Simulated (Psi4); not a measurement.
**Field calculation, with input and output: BH₃O₂**

System: BH₃O₂, SMILES OBO.
Method: CCSD(T)/cc-pVDZ, RHF, in an applied electric field (Psi4 1.11).

The geometry comes from this level: PBE0-D4/def2-TZVP.

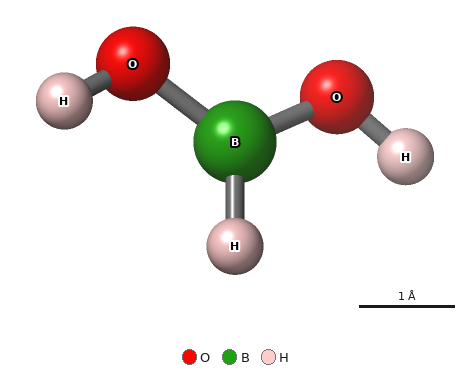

The input geometry (ball-and-stick view, seen at a tilt). Bond lengths as drawn: B–H 1.20 Å, B–O 1.36 Å and H–O 0.96 Å.

### Key numbers

| quantity | value |
| --- | --- |
| outcome | converged |
| total energy | −176.763310 hartree |
| SCF energy | −176.271577 hartree |
| MP2 energy | −176.733401 hartree |
| CCSD energy | −176.752609 hartree |
| correlation energy | −0.491734 hartree |
| (T) correction | −0.010702 hartree |
| basis functions | 57 |
| T1 diagnostic | 0.014 |
| HOMO of the SCF reference | −13.04 eV |
| LUMO of the SCF reference | 4.99 eV |
| hardware | 1 thread of AMD EPYC (Zen 3), 24 GiB of memory available, shared host |
| wall time | 7.2 s |
| peak memory | 0.26 GiB |

Settings chosen away from the usual ones: df_basis_mp2 set to def2-tzvp-ri.

### The input (job.dat)
```
memory 1600 mb

molecule {
  O     -1.176200    -0.524500    -0.251800
  B      0.049500     0.028100    -0.072900
  O      0.580600    -0.053800     1.172500
  H     -1.494700    -0.433500    -1.150600
  H      0.637800     0.565600    -0.976100
  H      1.445200     0.354100     1.232800
  symmetry c1
  no_reorient
  no_com
}

set scf_type pk
set freeze_core true
set perturb_h true
set perturb_with dipole
set perturb_dipole [0.001, 0.0, 0.0]
set df_basis_mp2 def2-tzvp-ri

E, wfn = energy("ccsd(t)/cc-pVDZ", return_wfn=True)
```

Launch command:
```bash
psi4 job.dat job.out -n 1
```

### The program's output
```
Psi4 1.11 release

   => Loading Basis Set <=

    Name: CC-PVDZ
    Role: ORBITAL
    Keyword: BASIS

         ---------------------------------------------------------
                                   SCF
                              RHF Reference
                        1 Threads,   1525 MiB Core
         ---------------------------------------------------------

  ==> Geometry <==

    Molecular point group: c1
    Full point group: C1

    Geometry (in Angstrom), charge = 0, multiplicity = 1:

       Center              X                  Y                   Z               Mass
    ------------   -----------------  -----------------  -----------------  -----------------
         O           -1.176200000000    -0.524500000000    -0.251800000000    15.994914619570
         B            0.049500000000     0.028100000000    -0.072900000000    11.009305360000
         O            0.580600000000    -0.053800000000     1.172500000000    15.994914619570
         H           -1.494700000000    -0.433500000000    -1.150600000000     1.007825032230
         H            0.637800000000     0.565600000000    -0.976100000000     1.007825032230
         H            1.445200000000     0.354100000000     1.232800000000     1.007825032230

  Running in c1 symmetry.

  Rotational constants: A =      1.19681  B =      0.33572  C =      0.26221 [cm^-1]
  Rotational constants: A =  35879.56630  B =  10064.48981  C =   7860.93870 [MHz]
  Nuclear repulsion =   66.697819797452027

  Charge       = 0
  Multiplicity = 1
  Electrons    = 24
  Nalpha       = 12
  Nbeta        = 12

  ==> Algorithm <==

  SCF Algorithm Type is PK.
  DIIS enabled.
  MOM disabled.
  Fractional occupation disabled.
  Guess Type is SAD.
  Energy threshold   = 1.00e-08
  Density threshold  = 1.00e-08
  Integral threshold = 1.00e-12

  ==> Primary Basis <==

  Basis Set: CC-PVDZ
    Blend: CC-PVDZ
    Number of shells: 27
    Number of basis functions: 57
    Number of Cartesian functions: 60
    Spherical Harmonics?: true
    Max angular momentum: 2

  ==> Integral Setup <==

  Using in-core PK algorithm.
   Calculation information:
      Number of atoms:                   6
      Number of AO shells:              27
      Number of primitives:             81
      Number of atomic orbitals:        60
      Number of basis functions:        57

      Integral cutoff                 1.00e-12
      Number of threads:                 1

  Performing in-core PK
  Using 2734062 doubles for integral storage.
  We computed 71491 shell quartets total.
  Whereas there are 71631 unique shell quartets.

  ==> DiskJK: Disk-Based J/K Matrices <==

    J tasked:                  Yes
    K tasked:                  Yes
    wK tasked:                  No
    Memory [MiB]:             1144
    Schwarz Cutoff:          1E-12

  Perturbing V by 0.001000 mu(x).
  Minimum eigenvalue in the overlap matrix is 1.3842918278E-02.
  Reciprocal condition number of the overlap matrix is 3.2423917443E-03.
    Using symmetric orthogonalization.

  ==> Pre-Iterations <==

  SCF Guess: Superposition of Atomic Densities via on-the-fly atomic UHF (no occupation information).

   -------------------------
    Irrep   Nso     Nmo
   -------------------------
     A         57      57
   -------------------------
    Total      57      57
   -------------------------

  ==> Iterations <==

                        Total Energy        Delta E     RMS |[F,P]|

   @RHF iter SAD:  -175.28240713386720   -1.75282e+02   0.00000e+00
   @RHF iter   1:  -176.15514672495411   -8.72740e-01   9.32929e-03 ADIIS/DIIS
   @RHF iter   2:  -176.23451930367639   -7.93726e-02   5.66675e-03 ADIIS/DIIS
   @RHF iter   3:  -176.27079791324121   -3.62786e-02   5.79750e-04 ADIIS/DIIS
   @RHF iter   4:  -176.27153658140131   -7.38668e-04   1.12458e-04 ADIIS/DIIS
   @RHF iter   5:  -176.27157292977148   -3.63484e-05   2.98837e-05 DIIS
   @RHF iter   6:  -176.27157644687651   -3.51711e-06   6.36876e-06 DIIS
   @RHF iter   7:  -176.27157663334924   -1.86473e-07   1.84484e-06 DIIS
   @RHF iter   8:  -176.27157664597712   -1.26279e-08   5.70017e-07 DIIS
   @RHF iter   9:  -176.27157664665810   -6.80984e-10   1.88694e-07 DIIS
   @RHF iter  10:  -176.27157664675951   -1.01409e-10   2.90652e-08 DIIS
   @RHF iter  11:  -176.27157664676244   -2.92744e-12   4.26067e-09 DIIS
  Energy and wave function converged.

  ==> Post-Iterations <==

    Orbital Energies [Eh]
    ---------------------

    Doubly Occupied:

       1A    -20.566312     2A    -20.564269     3A     -7.647961
       4A     -1.380097     5A     -1.345769     6A     -0.786191
       7A     -0.669226     8A     -0.660768     9A     -0.582291
      10A     -0.564252    11A     -0.492204    12A     -0.479308

    Virtual:

      13A      0.183389    14A      0.191095    15A      0.207345
      16A      0.284481    17A      0.342619    18A      0.376822
      19A      0.472219    20A      0.483330    21A      0.681769
      22A      0.709757    23A      0.769636    24A      0.868799
      25A      0.923188    26A      0.932405    27A      1.056080
      28A      1.111421    29A      1.165984    30A      1.228274
      31A      1.240299    32A      1.316986    33A      1.403584
      34A      1.488487    35A      1.578157    36A      1.597567
      37A      1.606894    38A      1.631862    39A      1.670129
      40A      1.923696    41A      1.978533    42A      2.022196
      43A      2.177992    44A      2.317904    45A      2.450535
      46A      2.488131    47A      2.662943    48A      3.085928
      49A      3.250672    50A      3.302516    51A      3.372479
      52A      3.377244    53A      3.526064    54A      3.542939
      55A      3.691463    56A      4.038683    57A      4.159582

    Final Occupation by Irrep:
              A
    DOCC [    12 ]
    NA   [    12 ]
    NB   [    12 ]

  @RHF Final Energy:  -176.27157664676244

   => Energetics <=

    Nuclear Repulsion Energy =             66.6978197974520270
    One-Electron Energy =                -374.4614991247317448
    Two-Electron Energy =                 131.4921026805172630
    Total Energy =                       -176.2715766467624405

Computation Completed

Properties will be evaluated at   0.000000,   0.000000,   0.000000 [a0]

Properties computed using the SCF density matrix

 Multipole Moments:

 ------------------------------------------------------------------------------------
     Multipole            Electronic (a.u.)      Nuclear  (a.u.)        Total (a.u.)
 ------------------------------------------------------------------------------------

 L = 1.  Multiply by 2.5417464519 to convert [e a0] to [Debye]
 Dipole X            :          7.8857796           -7.4247339            0.4610457
 Dipole Y            :          7.9942264           -7.5583376            0.4358888
 Dipole Z            :        -12.2814844           11.5409354           -0.7405490
 Magnitude           :                                                    0.9751795

 ------------------------------------------------------------------------------------

	total time  =          1 seconds =       0.02 minutes
 MINTS: Wrapper to libmints.

   Calculation information:
      Number of threads:                 1
      Number of atoms:                   6
      Number of AO shells:              27
      Number of SO shells:              27
      Number of primitives:             81
      Number of atomic orbitals:        60
      Number of basis functions:        57

      Number of irreps:                  1
      Integral cutoff                 1.00e-12
      Number of functions per irrep: [  57 ]

 OEINTS: Overlap, kinetic, potential, dipole, and quadrupole integrals
         stored in file 35.

      Computing two-electron integrals...done
      Computed 1348491 non-zero two-electron integrals.
        Stored in file 33.

	Wfn Parameters:
	--------------------
	Wavefunction         = CCSD_T
	Number of irreps     = 1
	Number of MOs        = 57
	Number of active MOs = 54
	AO-Basis             = NONE
	Semicanonical        = false
	Reference            = RHF
	Print Level          = 1

	IRREP	# MOs	# FZDC	# DOCC	# SOCC	# VIRT	# FZVR
	-----	-----	------	------	------	------	------
	 A	   57	    3	    9	    0	    45	    0
	Transforming integrals...
	IWL integrals will be deleted.
	(OO|OO)...
	Presorting SO-basis two-electron integrals.
	Sorting File: SO Ints (nn|nn) nbuckets = 1
	Constructing frozen core operators
	Starting first half-transformation.
	Sorting half-transformed integrals.
	First half integral transformation complete.
	Starting second half-transformation.
	Two-electron integral transformation complete.
	(OO|OV)...
	Starting second half-transformation.
	Two-electron integral transformation complete.
	(OO|VV)...
	Starting second half-transformation.
	Two-electron integral transformation complete.
	(OV|OO)...
	Starting first half-transformation.
	Sorting half-transformed integrals.
	First half integral transformation complete.
	Starting second half-transformation.
	Two-electron integral transformation complete.
	(OV|OV)...
	Starting second half-transformation.
	Two-electron integral transformation complete.
	(OV|VV)...
	Starting second half-transformation.
	Two-electron integral transformation complete.
	(VV|OO)...
	Starting first half-transformation.
	Sorting half-transformed integrals.
	First half integral transformation complete.
	Starting second half-transformation.
	Two-electron integral transformation complete.
	(VV|OV)...
	Starting second half-transformation.
	Two-electron integral transformation complete.
	(VV|VV)...
	Starting second half-transformation.
	Two-electron integral transformation complete.
	Frozen core energy     =   -169.57428214391851

	Size of irrep 0 of <ab|cd> integrals:      4.101 (MW) /     32.805 (MB)
	Total:                                     4.101 (MW) /     32.805 (MB)

	Size of irrep 0 of <ia|bc> integrals:      0.820 (MW) /      6.561 (MB)
	Total:                                     0.820 (MW) /      6.561 (MB)

	Size of irrep 0 of tijab amplitudes:       0.164 (MW) /      1.312 (MB)
	Total:                                     0.164 (MW) /      1.312 (MB)

	Nuclear Rep. energy          =     66.69781979745203
	SCF energy                   =   -176.27157664676244
	One-electron energy          =   -132.87001822914004
	Two-electron energy          =     59.47490392884416
	Reference energy             =   -176.27157664676236

	total time  =          1 seconds =       0.02 minutes
            **************************
            *                        *
            *        CCENERGY        *
            *                        *
            **************************

    Nuclear Rep. energy (wfn)     =   66.697819797452027
    SCF energy          (wfn)     = -176.271576646762441
    Reference energy    (file100) = -176.271576646762355

    Input parameters:
    -----------------
    Wave function   =     CCSD_T
    Reference wfn   =     RHF
    Brueckner       =     No
    Memory (Mbytes) =     1600.0
    Maxiter         =     50
    R_Convergence   =     1.0e-07
    E_Convergence   =     1.0e-06
    Restart         =     Yes
    DIIS            =     Yes
    AO Basis        =     NONE
    ABCD            =     NEW
    Cache Level     =     2
    Cache Type      =     LOW
    Print Level     =     1
    Num. of threads =     1
    # Amps to Print =     10
    Print MP2 Amps? =     No
    Analyze T2 Amps =     No
    Print Pair Ener =     No
    Local CC        =     No
    SCS-MP2         =     False
    SCSN-MP2        =     False
    SCS-CCSD        =     False

MP2 correlation energy -0.4618240093835618
                Solving CC Amplitude Equations
                ------------------------------
  Iter             Energy              RMS        T1Diag      D1Diag    New D1Diag    D2Diag
  ----     ---------------------    ---------   ----------  ----------  ----------   --------
     0        -0.461824009383562    0.000e+00    0.000000    0.000000    0.000000    0.114727
     1        -0.467874753580207    6.020e-02    0.010438    0.035643    0.035643    0.124143
     2        -0.478234617805233    2.004e-02    0.010904    0.037874    0.037874    0.130181
     3        -0.481180893232129    9.392e-03    0.013107    0.046767    0.046767    0.133112
     4        -0.481006650680356    2.224e-03    0.013593    0.049085    0.049085    0.132993
     5        -0.481039461703238    8.066e-04    0.013792    0.050142    0.050142    0.132892
     6        -0.481040686487682    2.153e-04    0.013835    0.050388    0.050388    0.132872
     7        -0.481033376920884    6.284e-05    0.013840    0.050425    0.050425    0.132870
     8        -0.481032090095510    1.673e-05    0.013841    0.050433    0.050433    0.132871
     9        -0.481032388684035    4.999e-06    0.013841    0.050435    0.050435    0.132871
    10        -0.481032115021985    1.692e-06    0.013841    0.050435    0.050435    0.132871
    11        -0.481032148498524    5.842e-07    0.013841    0.050435    0.050435    0.132871
    12        -0.481032135167610    2.245e-07    0.013841    0.050435    0.050435    0.132871
    13        -0.481032139845612    7.821e-08    0.013841    0.050435    0.050435    0.132871

    Iterations converged.

    Largest TIA Amplitudes:
              6   0         0.0470228287
              6   7         0.0176927477
              8   5         0.0093317396
              4   5         0.0086552346
              5   2         0.0078749049
              5   4         0.0074659423
              3   4         0.0066401899
              5   9        -0.0062037372
              3  26        -0.0057265847
              3   2        -0.0053852529

    Largest TIjAb Amplitudes:
      7   7   0   0        -0.0355000618
      6   6   0   0        -0.0299797892
      8   8   3   3        -0.0241152239
      7   7  18  18        -0.0238938401
      7   7  19  19        -0.0204179045
      6   7  19  18        -0.0195368300
      7   6  18  19        -0.0195368300
      8   8  13  13        -0.0192443022
      6   7  18  19        -0.0190326226
      7   6  19  18        -0.0190326226

    SCF energy       (wfn)                    = -176.271576646762441
    Reference energy (file100)                = -176.271576646762355

    Opposite-spin MP2 correlation energy      =   -0.342806972737387
    Same-spin MP2 correlation energy          =   -0.119017036646174
    Singles MP2 correlation energy            =   -0.000000000000000
    MP2 correlation energy                    =   -0.461824009383562
      * MP2 total energy                      = -176.733400656145903

    Opposite-spin CCSD correlation energy     =   -0.374801718857764
    Same-spin CCSD correlation energy         =   -0.106230420987848
    Singles CCSD correlation energy           =    0.000000000000000
    CCSD correlation energy                   =   -0.481032139845612
      * CCSD total energy                     = -176.752608786607965

            **************************
            *                        *
            *        CCTRIPLES       *
            *                        *
            **************************

    Wave function   =    CCSD_T
    Reference wfn   =      RHF

    Nuclear Rep. energy (wfn)                =   66.697819797452027
    SCF energy          (wfn)                = -176.271576646762441
    Reference energy    (file100)            = -176.271576646762355
    CCSD energy         (file100)            =   -0.481032139845612
    Total CCSD energy   (file100)            = -176.752608786607965

    Number of ijk index combinations:              165
    Approx. words needed per explicit thread:          364500
    Number of threads for explicit ijk threading:    1

    MKL num_threads set to 1 for explicit threading.

    (T) energy                                =   -0.010701677329989
      * CCSD(T) total energy                  = -176.763310463937955

    Psi4 run time: 0:00:06.12
```

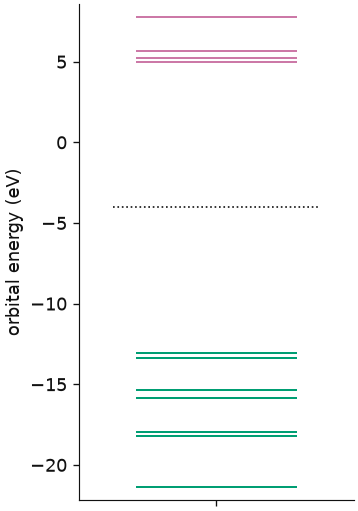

Orbital energies near the frontier (SCF reference); the dotted line parts filled from empty levels, and levels within 0.02 eV of each other stand side by side. Highest filled −13.04 eV, lowest empty 4.99 eV, 18.03 eV apart.
